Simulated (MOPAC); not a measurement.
**GeHF3: frequency calculation**

GeHF3, SMILES [F][GeH]([F])[F], computed with PM6, closed shell (MOPAC 23.2.5).

The geometry was optimised with PM6.

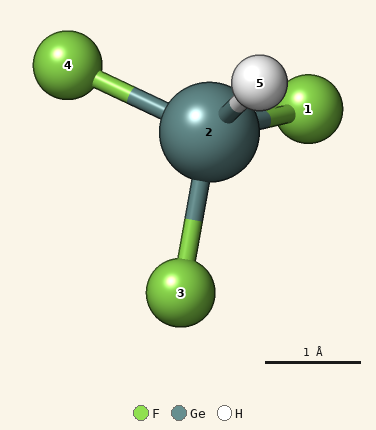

*The input geometry (ball-and-stick view, seen at a tilt; atoms are numbered from 1 in the order of the input). Sticks mark near contacts.*

Results in brief:

```tsv
quantity	value
outcome	converged
heat of formation	−209.37 kcal/mol
basis functions	17
zero-point energy	0.014221 hartree
wavenumbers, lowest and highest	170 and 2455 cm⁻¹
hardware	1 thread of Arm Neoverse V2, 24 GiB of memory available, shared host
peak memory	0.073 GiB
```

MOPAC's energies along a path are heats of formation.

The input (run.mop):
```
PM6 THERMO(298,398,100) FORCE AUX(PRECISION=6) T=10M THREADS=1
F3GeH

F     -0.264046 1    -0.725804 1     1.489961 1
Ge     0.121409 1    -0.006137 1    -0.020610 1
F     -0.688905 1     1.507522 1    -0.000367 1
F     -0.733368 1    -0.941281 1    -1.179437 1
H      1.555383 1     0.092910 1    -0.280777 1
```

Run as:
```bash
mopac run.mop
```

What the program printed:
```
MOPAC v23.2.5
PM6 CALCULATION RESULTS

 *  PM6        - The PM6 Hamiltonian to be used
 *  FORCE      - FORCE CALCULATION SPECIFIED
 *  THREADS=1  - MULTI-THREADING NOT USED
 *  AUX        - OUTPUT AUXILIARY INFORMATION
 *  THERMO     - THERMODYNAMIC QUANTITIES TO BE CALCULATED
PM6 THERMO(298,398,100) FORCE AUX(PRECISION=6) T=10M THREADS=1
 F3GeH

   ATOM   CHEMICAL          X               Y               Z
  NUMBER   SYMBOL      (ANGSTROMS)     (ANGSTROMS)     (ANGSTROMS)

     1       F         -0.26404600  *  -0.72580400  *   1.48996100  *
     2      Ge          0.12140900  *  -0.00613700  *  -0.02061000  *
     3       F         -0.68890500  *   1.50752200  *  -0.00036700  *
     4       F         -0.73336800  *  -0.94128100  *  -1.17943700  *
     5       H          1.55538300  *   0.09291000  *  -0.28077700  *

          CARTESIAN COORDINATES

    NO.       ATOM           X           Y           Z

     1         F         -0.2640     -0.7258      1.4900
     2        Ge          0.1214     -0.0061     -0.0206
     3         F         -0.6889      1.5075     -0.0004
     4         F         -0.7334     -0.9413     -1.1794
     5         H          1.5554      0.0929     -0.2808

           Empirical Formula: H F3 Ge  =     5 atoms

      MOLECULAR POINT GROUP   :   C3v

      RHF CALCULATION, NO. OF DOUBLY OCCUPIED LEVELS = 13

          HEAT OF FORMATION =    -209.369127 KCALS/MOLE

          CARTESIAN COORDINATE DERIVATIVES

   NUMBER  ATOM         X            Y            Z

     1       F     -0.014911     0.011552     0.006649
     2      Ge      0.017083    -0.023027    -0.027006
     3       F     -0.007051    -0.008438    -0.009009
     4       F      0.003125     0.019853     0.032073
     5       H      0.001754     0.000059    -0.002707

 DIPOLE           X         Y         Z       TOTAL
 POINT-CHG.     1.940    -2.515     3.580     4.786
 HYBRID        -0.294     0.380    -0.542     0.724
 SUM            1.646    -2.135     3.038     4.061

          GRADIENT NORM =   0.05997

          MOLECULAR WEIGHT =  130.59

          ROTATIONAL CONSTANTS IN CM(-1)

          A =    0.18988109   B =    0.18979080   C =    0.12006729

           PRINCIPAL MOMENTS OF INERTIA IN UNITS OF 10**(-40)*GRAM-CM**2

          A =      147.4225   B =      147.4927   C =      233.1422

          ORIENTATION OF MOLECULE IN FORCE CALCULATION

    NO.       ATOM         X         Y         Z

     1          F      -1.5985   -0.1538    0.2189
     2         Ge       0.1186   -0.1538    0.2189
     3          F       0.5533    1.5073    0.2189
     4          F       0.5542   -0.7171   -1.3435
     5          H       0.7109   -0.9212    1.3116

    FIRST DERIVATIVES WILL BE USED IN THE CALCULATION OF SECOND DERIVATIVES

          ESTIMATED TIME TO COMPLETE CALCULATION =        0.00 SECONDS

    FOR POINT-GROUP C3v  THERE ARE   6 UNIQUE SYMMETRY FUNCTIONS.

 STEP:   1 TIME =     0.00 SECS, INTEGRAL =      0.00 TIME LEFT:    600.00
 STEP:   2 TIME =     0.01 SECS, INTEGRAL =      0.01 TIME LEFT:    599.99
 STEP:   3 TIME =     0.00 SECS, INTEGRAL =      0.01 TIME LEFT:    599.99
 STEP:   4 TIME =     0.00 SECS, INTEGRAL =      0.01 TIME LEFT:    599.99
 STEP:   5 TIME =     0.01 SECS, INTEGRAL =      0.02 TIME LEFT:    599.98
 STEP:   6 TIME =     0.00 SECS, INTEGRAL =      0.02 TIME LEFT:    599.98
 STEP:   7                       INTEGRAL =      0.02 TIME LEFT:    599.98
 STEP:   8                       INTEGRAL =      0.02 TIME LEFT:    599.98
 STEP:   9                       INTEGRAL =      0.02 TIME LEFT:    599.98
 STEP:  10                       INTEGRAL =      0.02 TIME LEFT:    599.98
 STEP:  11                       INTEGRAL =      0.02 TIME LEFT:    599.98
 STEP:  12                       INTEGRAL =      0.02 TIME LEFT:    599.98
 STEP:  13 TIME =     0.00 SECS, INTEGRAL =      0.02 TIME LEFT:    599.98
 STEP:  14 TIME =     0.00 SECS, INTEGRAL =      0.02 TIME LEFT:    599.98
 STEP:  15 TIME =     0.01 SECS, INTEGRAL =      0.02 TIME LEFT:    599.98

(To convert to Hartree/Bohr^2, multiply by (10^(-21) x N x a0^2)/(4.184 x 627.51) =  0.0642)

           FORCE MATRIX IN MILLIDYNES/ANGSTROM

                  F  1      Ge  2       F  3       F  4       H  5
 ------------------------------------------------------------------
     F    1   3.907493
    Ge    2   3.583311   9.052728
     F    3   0.176415   3.583582   3.907493
     F    4   0.176600   3.584175   0.176600   3.907493
     H    5   0.220512   3.270894   0.220603   0.220111   3.550247

          HEAT OF FORMATION =    -209.369127 KCALS/MOLE

          ZERO POINT ENERGY       8.924 KCAL/MOL

           NORMAL COORDINATE ANALYSIS (Total motion = 1 Angstrom)

   Root No.       1         2         3         4         5         6         7         8

                 1 E       1 E       1 A1      2 E       2 E       2 A1      3 E       3 E

                 170.3     170.3     215.8     611.1     611.1     641.9     683.5     683.5

           1   -0.0645   -0.0419    0.0636    0.0577    0.0449    0.2816    0.1634    0.0553
           2   -0.2146    0.1867    0.1340    0.0031    0.0143   -0.0021   -0.0071   -0.0079
           3   -0.0074    0.2241   -0.1908   -0.0167   -0.0047    0.0030    0.0137    0.0008
           4   -0.0604   -0.0391    0.0589   -0.0325   -0.0253   -0.0371   -0.0417   -0.0141
           5    0.0194   -0.0645   -0.0763    0.0145   -0.0354    0.0480    0.0022   -0.0405
           6    0.0464   -0.0240    0.1087    0.0278   -0.0111   -0.0684    0.0241   -0.0208
           7    0.2675   -0.0848   -0.1456    0.0049    0.0303   -0.0693    0.0017    0.0347
           8   -0.0662   -0.0576   -0.0276   -0.0119    0.0666   -0.2730    0.0339    0.1640
           9   -0.1853   -0.1242   -0.1907   -0.0088    0.0149    0.0030    0.0011   -0.0135
          10    0.0341    0.2804   -0.1457    0.0308   -0.0025   -0.0694    0.0229   -0.0264
          11    0.2047    0.1240    0.1888   -0.0328    0.0207    0.0898   -0.0365    0.0264
          12    0.0106   -0.0055   -0.0389   -0.0543    0.0217    0.2578   -0.1235    0.1064
          13   -0.1210   -0.0784    0.0527    0.5819    0.4526   -0.0258   -0.5387   -0.1822
          14    0.0389   -0.1291   -0.0683   -0.2597    0.6329    0.0335    0.0278   -0.5231
          15    0.0929   -0.0481    0.0972   -0.4977    0.1989   -0.0476    0.3115   -0.2684

   Root No.       9

                 3 A1

                2454.8

           1   -0.0013
           2    0.0004
           3   -0.0006
           4   -0.0051
           5    0.0067
           6   -0.0095
           7   -0.0001
           8    0.0014
           9   -0.0006
          10   -0.0001
          11    0.0001
          12   -0.0015
          13    0.3986
          14   -0.5161
          15    0.7353

           MASS-WEIGHTED COORDINATE ANALYSIS (NORMAL COORDINATES)

   Root No.       1         2         3         4         5         6         7         8

                 1 E       1 E       1 A1      2 E       2 E       2 A1      3 E       3 E

                 170.3     170.3     215.8     611.1     611.1     641.9     683.5     683.5

           1   -0.1348   -0.0870    0.1255    0.2548    0.1993    0.5419    0.5980    0.2046
           2   -0.4491    0.3873    0.2645    0.0137    0.0635   -0.0039   -0.0259   -0.0291
           3   -0.0157    0.4651   -0.3766   -0.0739   -0.0208    0.0058    0.0501    0.0030
           4   -0.2468   -0.1590    0.2273   -0.2807   -0.2195   -0.1394   -0.2985   -0.1021
           5    0.0795   -0.2615   -0.2944    0.1250   -0.3072    0.1806    0.0153   -0.2933
           6    0.1896   -0.0974    0.4193    0.2399   -0.0967   -0.2572    0.1725   -0.1505
           7    0.5597   -0.1757   -0.2875    0.0216    0.1345   -0.1333    0.0062    0.1283
           8   -0.1384   -0.1197   -0.0546   -0.0524    0.2959   -0.5252    0.1242    0.6075
           9   -0.3873   -0.2581   -0.3765   -0.0388    0.0662    0.0057    0.0039   -0.0501
          10    0.0710    0.5821   -0.2877    0.1359   -0.0114   -0.1335    0.0839   -0.0977
          11    0.4279    0.2577    0.3726   -0.1448    0.0919    0.1728   -0.1336    0.0976
          12    0.0222   -0.0114   -0.0767   -0.2396    0.0966    0.4960   -0.4518    0.3942
          13   -0.0583   -0.0375    0.0240    0.5920    0.4630   -0.0114   -0.4541   -0.1553
          14    0.0188   -0.0617   -0.0311   -0.2636    0.6481    0.0148    0.0233   -0.4462
          15    0.0448   -0.0230    0.0442   -0.5060    0.2040   -0.0211    0.2625   -0.2291

   Root No.       9

                 3 A1

                2454.8

           1   -0.0057
           2    0.0019
           3   -0.0027
           4   -0.0442
           5    0.0572
           6   -0.0815
           7   -0.0003
           8    0.0060
           9   -0.0026
          10   -0.0004
          11    0.0005
          12   -0.0066
          13    0.4031
          14   -0.5220
          15    0.7436

          DESCRIPTION OF VIBRATIONS

 VIBRATION          2    1E          ATOM PAIR     ENERGY CONTRIBUTION    RADIAL
 FREQUENCY           170.33         Ge2 -- F 4         +34.8% ( 83.4%)      0.4%
 TRANSITION DIPOLE   1.2990         F 1 -- Ge2         +32.3% ( 80.3%)      0.7%
 TRAVEL (Ang.)       0.2415         Ge2 -- H 5         +21.4% ( 65.4%)      0.0%
 REDUCED MASS        6.7883         Ge2 -- F 3         +11.4% ( 47.8%)     38.3%
 EFFECTIVE MASS     31.3240
 FORCE CONSTANT      0.1160

 VIBRATION          3    1A1         ATOM PAIR     ENERGY CONTRIBUTION    RADIAL
 FREQUENCY           215.85         Ge2 -- F 4         +29.1% (100.1%)      1.1%
 TRANSITION DIPOLE   2.7901         F 1 -- Ge2         +29.1% (100.1%)      1.1%
 TRAVEL (Ang.)       0.1758         Ge2 -- F 3         +29.1% (100.1%)      1.1%
 REDUCED MASS       10.1110         Ge2 -- H 5         +12.7% ( 66.0%)    100.0%
 EFFECTIVE MASS     63.9077
 FORCE CONSTANT      0.2775

 VIBRATION          5    2E          ATOM PAIR     ENERGY CONTRIBUTION    RADIAL
 FREQUENCY           611.10         Ge2 -- H 5         +64.5% ( 89.2%)      0.0%
 TRANSITION DIPOLE   1.1874         Ge2 -- F 3         +19.5% ( 49.0%)     87.9%
 TRAVEL (Ang.)       0.2140         F 1 -- Ge2          +9.9% ( 35.0%)     55.0%
 REDUCED MASS        2.4092         Ge2 -- F 4          +6.1% ( 27.5%)     26.9%
 EFFECTIVE MASS     12.5040
 FORCE CONSTANT      0.5301

 VIBRATION          6    2A1         ATOM PAIR     ENERGY CONTRIBUTION    RADIAL
 FREQUENCY           641.87         Ge2 -- F 4         +32.7% ( 59.2%)     81.8%
 TRANSITION DIPOLE   1.9382         F 1 -- Ge2         +32.7% ( 59.2%)     81.8%
 TRAVEL (Ang.)       0.1331         Ge2 -- F 3         +32.7% ( 59.2%)     81.8%
 REDUCED MASS        5.9293         Ge2 -- H 5          +1.8% ( 14.0%)    100.0%
 EFFECTIVE MASS     24.4866
 FORCE CONSTANT      1.4393

 VIBRATION          8    3E          ATOM PAIR     ENERGY CONTRIBUTION    RADIAL
 FREQUENCY           683.51         Ge2 -- F 3         +46.3% ( 67.0%)     98.8%
 TRANSITION DIPOLE   0.5568         Ge2 -- H 5         +23.5% ( 47.7%)      0.0%
 TRAVEL (Ang.)       0.1468         Ge2 -- F 4         +22.5% ( 46.7%)     86.3%
 REDUCED MASS        4.5793         F 1 -- Ge2          +7.7% ( 27.4%)     50.2%
 EFFECTIVE MASS     18.6695
 FORCE CONSTANT      1.2605

 VIBRATION          9    3A1         ATOM PAIR     ENERGY CONTRIBUTION    RADIAL
 FREQUENCY          2454.81         Ge2 -- H 5         +99.9% (100.0%)    100.0%
 TRANSITION DIPOLE   0.1937
 TRAVEL (Ang.)       0.1662
 REDUCED MASS        0.9941
 EFFECTIVE MASS      1.2019
 FORCE CONSTANT      3.5294

      SYMMETRY NUMBER FOR POINT-GROUP C3v =  3

          SYSTEM IS A GROUND STATE

 F3GeH

          MOLECULE IS NOT LINEAR

          THERE ARE  9 GENUINE VIBRATIONS IN THIS SYSTEM
          THIS THERMODYNAMICS CALCULATION IS LIMITED TO
          MOLECULES WHICH HAVE NO INTERNAL ROTATIONS

                    CALCULATED THERMODYNAMIC PROPERTIES
                                          *
   TEMP. (K)   PARTITION FUNCTION   H.O.F.    ENTHALPY  HEAT CAPACITY ENTROPY
                                   KCAL/MOL   CAL/MOLE    CAL/K/MOL  CAL/K/MOL

 298.00  VIB.     0.6179D+01                  1528.9507    10.2566     8.7498
         ROT.     0.2677D+05                   888.2803     2.9808    23.2407
         INT.     0.1654D+06                  2417.2310    13.2374    31.9905
         TRA.     0.1443D+28                  1480.4672     4.9680    40.5114
         TOT.                     -209.369    3897.6982    18.2054    72.5019

 298.00  VIB.     0.6179D+01                  1528.9507    10.2566     8.7498
         ROT.     0.2677D+05                   888.2803     2.9808    23.2407
         INT.     0.1654D+06                  2417.2310    13.2374    31.9905
         TRA.     0.1443D+28                  1480.4672     4.9680    40.5114
         TOT.                     -209.369    3897.6982    18.2054    72.5019

 398.00  VIB.     0.1458D+02                  2659.2541    12.1890    12.0070
         ROT.     0.4132D+05                  1186.3609     2.9808    24.1032
         INT.     0.6026D+06                  3845.6150    15.1698    36.1102
         TRA.     0.2227D+28                  1977.2682     4.9680    41.9489
         TOT.                     -207.444    5822.8833    20.1379    78.0591

   *: NOTE: HEATS OF FORMATION ARE RELATIVE TO THE
            ELEMENTS IN THEIR STANDARD STATE AT 298K
              (=  Standard Enthalpy of Formation).

            Hvib:  Zero-point energy is not included.
                   frequencies of less than zero cm-1 are not included.
            Hrot = (3/2)RT
            Htra = (3/2)RT + pV = (5/2)RT

            Heat capacity is Cp, not Cv

           FORCE CONSTANT IN CARTESIAN COORDINATES (Millidynes/A)

    ATOM   CHEMICAL       X               Y               Z
   NUMBER   SYMBOL  FORCE CONSTANT  FORCE CONSTANT  FORCE CONSTANT

      1       F        3.899234        0.176484        0.182630
      2      Ge        5.071894        5.164775        5.401589
      3       F        0.400503        3.675214        0.182631
      4       F        0.401184        0.557396        3.299768
      5       H        0.770653        1.139172        2.078771

 *                    *
 * JOB ENDED NORMALLY *
 *                    *

 TOTAL JOB TIME:             0.05 SECONDS

 == MOPAC DONE ==
```
